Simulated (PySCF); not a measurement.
**Excited-state calculation of C5H14O3Sn**

System: C5H14O3Sn (SnEt(OMe)3), SMILES C[CH2][Sn]([O]C)([O]C)[O]C.
Method: TDDFT CAM-B3LYP/def2-SVPD, vertical, gas phase, core orbitals frozen in the response (PySCF 2.14.0).

The geometry comes from this level: PBE0-D3(BJ)/def2-SVP. It belongs to a series of runs on one base structure; here: ligand (all three): Cl to OMe.

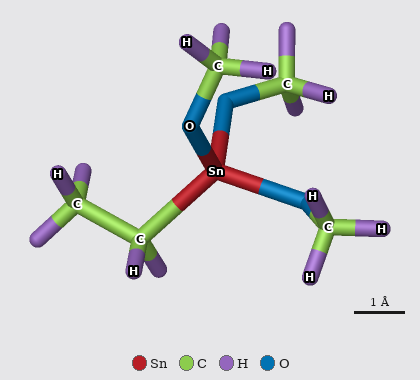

**Figure 1.** The structure (stick view, seen at a tilt). Sticks mark near contacts. Bond lengths as drawn: C–C 1.52 Å, C–H 1.10 to 1.11 Å, C–O 1.40 Å, C–Sn 2.14 Å and O–Sn 1.97 to 1.99 Å.

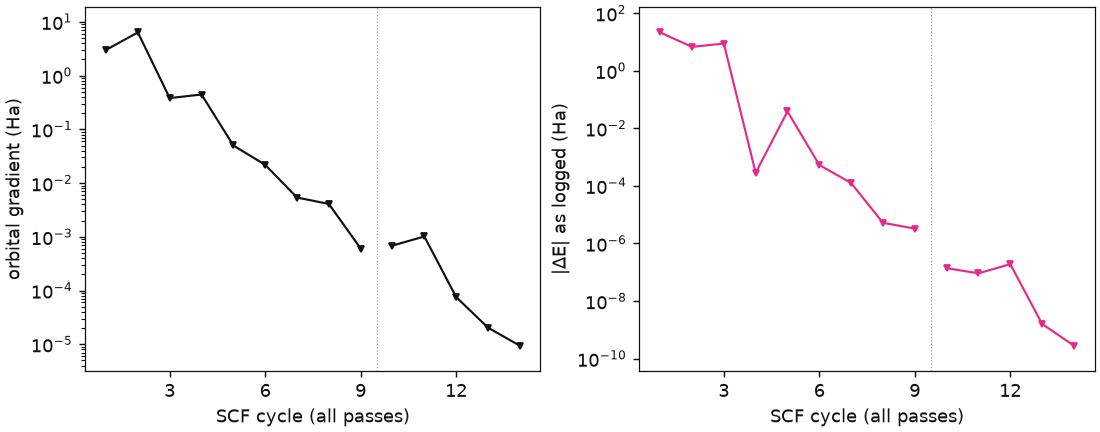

**Figure 2.** Convergence of the self-consistent field: orbital gradient and size of the energy change against the SCF cycle. The dotted line marks the change from a coarse to the final integration grid. The first 9 cycles use a coarse grid, the final grid takes over at cycle 10, and the field converges after 14 cycles in all.

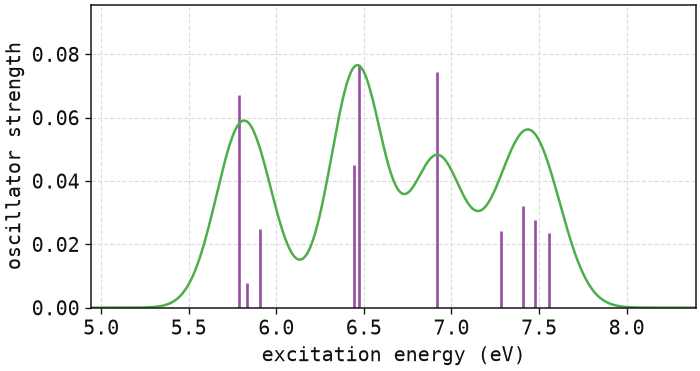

**Figure 3.** Computed excitations as sticks (degenerate states added up, dark ones marked on the axis), with a Gaussian envelope of 0.35 eV full width at half maximum, scaled to the tallest. Of the 10 states the lowest lies at 5.79 eV (f = 0.067); the strongest line is at 6.47 eV, or 192 nm (f = 0.077).

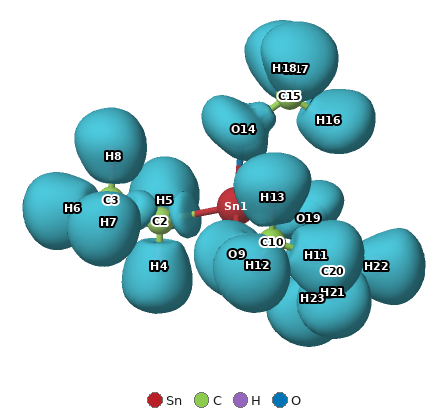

**Figure 4.** Isosurface of the ELF at 0.75 (cyan), seen at a tilt. Only the valence region is drawn (cores and ρ < 0.01 e/Å³ removed). Values along some short contacts: C–O (1.40 Å): the ELF peaks at about 0.90 between the atoms (a polar covalent bond).

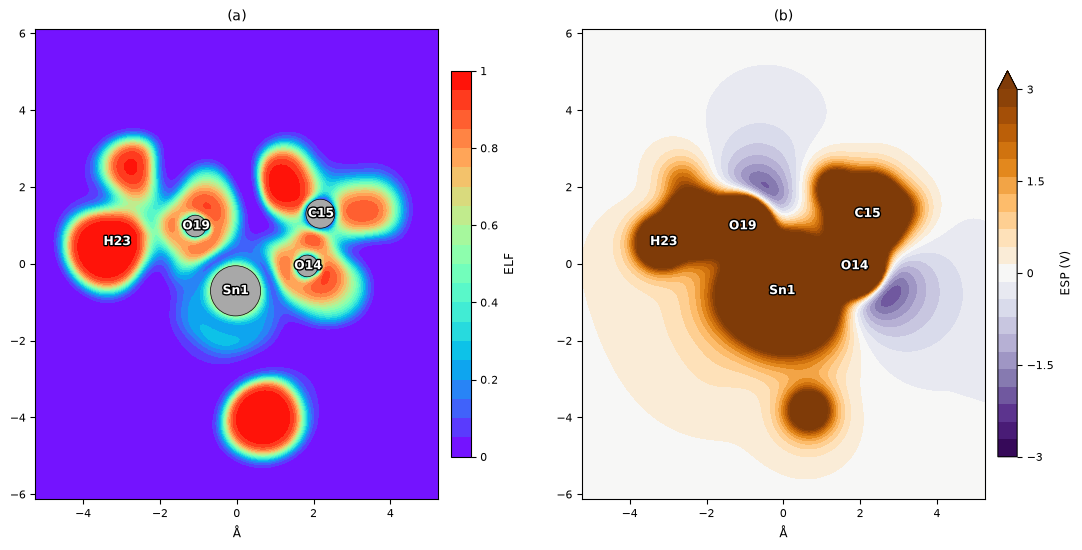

**Figure 5.** (a) electron localisation function; (b) electrostatic potential on the plane of atoms O14, Sn1 and O19. Grey discs, where drawn, cover atomic cores. C–O (1.40 Å): the ELF peaks at about 0.90 between the atoms (a polar covalent bond). Sn–O (1.97 Å): the ELF peaks at about 0.85 in the valence shell of O, 0.6 Å from its nucleus, and drops to about 0.10 between the two atoms.

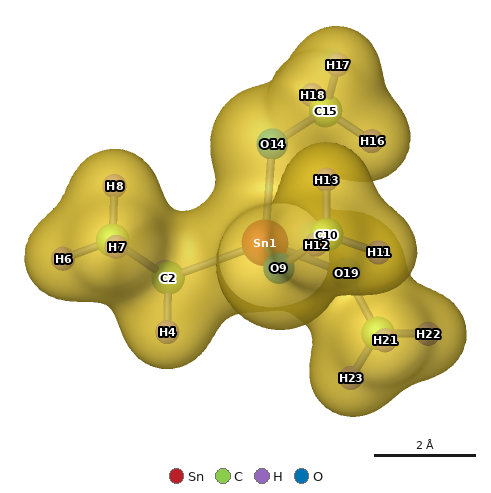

**Figure 6.** Isosurface of the electron density at 0.1 e/Å³ (yellow), seen face on. At this value the surface is in one piece. On the grid the lowest density along these lines, outside the cores, is 1.8 e/Å³ (C–O, 1.40 Å), 1.6 e/Å³ (C–C, 1.52 Å), 0.73 e/Å³ (Sn–O, 1.97 Å) and 0.72 e/Å³ (C–Sn, 2.14 Å).

These pictures come from the run below.

The input:
```
{"job": {"kind": "uv", "xc": "CAM-B3LYP", "basis": "def2-SVPD", "ip": false, "nstates": 10}, "charge": 0, "multiplicity": 1}
Sn    -0.105531    -0.110396     0.264379
C     -0.027614    -0.107724     2.398173
C      0.303010     1.277579     2.936296
H      0.728924    -0.855219     2.681621
H     -1.003869    -0.472644     2.751451
H      0.340136     1.268811     4.037502
H      1.281098     1.629046     2.574808
H     -0.449370     2.021640     2.634334
O      1.727714     0.219585    -0.412542
C      1.933796     0.691446    -1.715384
H      1.847617    -0.111431    -2.473743
H      2.954324     1.105102    -1.787569
H      1.227766     1.494430    -1.999382
O     -1.244513     1.338043    -0.444672
C     -2.236351     1.132844    -1.414277
H     -2.066829     0.232168    -2.031017
H     -2.268754     2.006428    -2.088944
H     -3.237083     1.031782    -0.953275
O     -0.785446    -1.710534    -0.695479
C      0.061442    -2.783426    -0.998297
H      1.034777    -2.465171    -1.418053
H     -0.432609    -3.422162    -1.750306
H      0.274625    -3.420547    -0.117386
```

The first line tells a small driver script what to run in PySCF; the rest is the geometry in Å.

Launched with:
```bash
OMP_NUM_THREADS=1 python <driver script> task.json out
```

The program's output:
```
coarse grid: 84080 points
cycle   1  E = -636.3060649500  dE = -2.138e+01  |g| = 3.013e+00  |ddm| = 2.863e+01
cycle   2  E = -629.5857998671  dE =  6.720e+00  |g| = 6.362e+00  |ddm| = 1.294e+02
cycle   3  E = -638.3909262156  dE = -8.805e+00  |g| = 3.817e-01  |ddm| = 1.270e+02
cycle   4  E = -638.3912100896  dE = -2.839e-04  |g| = 4.450e-01  |ddm| = 1.638e+00
cycle   5  E = -638.4295785134  dE = -3.837e-02  |g| = 5.008e-02  |ddm| = 6.974e-01
cycle   6  E = -638.4301123545  dE = -5.338e-04  |g| = 2.187e-02  |ddm| = 1.585e-01
cycle   7  E = -638.4302379605  dE = -1.256e-04  |g| = 5.382e-03  |ddm| = 5.332e-02
cycle   8  E = -638.4302431681  dE = -5.208e-06  |g| = 4.094e-03  |ddm| = 1.590e-02
cycle   9  E = -638.4302464462  dE = -3.278e-06  |g| = 6.056e-04  |ddm| = 6.360e-03
final grid: 178920 points
cycle  10  E = -638.4302713782  dE = -1.387e-07  |g| = 6.871e-04  |ddm| = 7.712e-03
cycle  11  E = -638.4302712866  dE =  9.160e-08  |g| = 1.015e-03  |ddm| = 2.331e-03
cycle  12  E = -638.4302714783  dE = -1.916e-07  |g| = 7.566e-05  |ddm| = 1.254e-03
cycle  13  E = -638.4302714799  dE = -1.598e-09  |g| = 2.041e-05  |ddm| = 1.888e-04
cycle  14  E = -638.4302714801  dE = -2.810e-10  |g| = 9.420e-06  |ddm| = 1.242e-04
converged SCF energy = -638.4302714801

Static polarisability (au): isotropic 111.651, principal 103.862 107.917 123.173

Singlet excitations
state   eV       nm        f      main configurations
  1   5.7853    214.3   0.06720   H->L 0.70, H-2->L 0.14
  2   5.8348    212.5   0.00771   H-2->L 0.66, H->L 0.14
  3   5.9073    209.9   0.02490   H-1->L 0.77
  4   6.4439    192.4   0.04510   H-4->L 0.79
  5   6.4702    191.6   0.07655   H-3->L 0.84
  6   6.9180    179.2   0.07437   H-5->L 0.64
  7   7.2805    170.3   0.02425   H->L+1 0.59, H-2->L+2 0.12
  8   7.4093    167.3   0.03203   H->L+3 0.39, H-2->L+1 0.16, H->L+2 0.11
  9   7.4751    165.9   0.02752   H-1->L+1 0.41, H-1->L+2 0.11
 10   7.5542    164.1   0.02371   H->L+3 0.32, H-2->L+1 0.14, H-1->L+1 0.14

Triplet excitations (Tamm-Dancoff, eV): 5.1399 5.3918 5.4447 5.7779
```

Summary:

- outcome: converged
- total energy: −638.430271 hartree
- HOMO: −8.91 eV
- LUMO: 0.12 eV
- dipole moment: 1.64 D
- mean polarisability: 111.65 a.u.
- lowest singlet excitation: 5.79 eV
- hardware: 1 CPU thread, shared host
- wall time: 6.2 min
- peak memory: 1.9 GiB

Notes:

Spin–orbit coupling is left out, which matters for the heavy atoms.

Hardware used: one thread of Arm Neoverse N1. The machine was shared with other jobs.
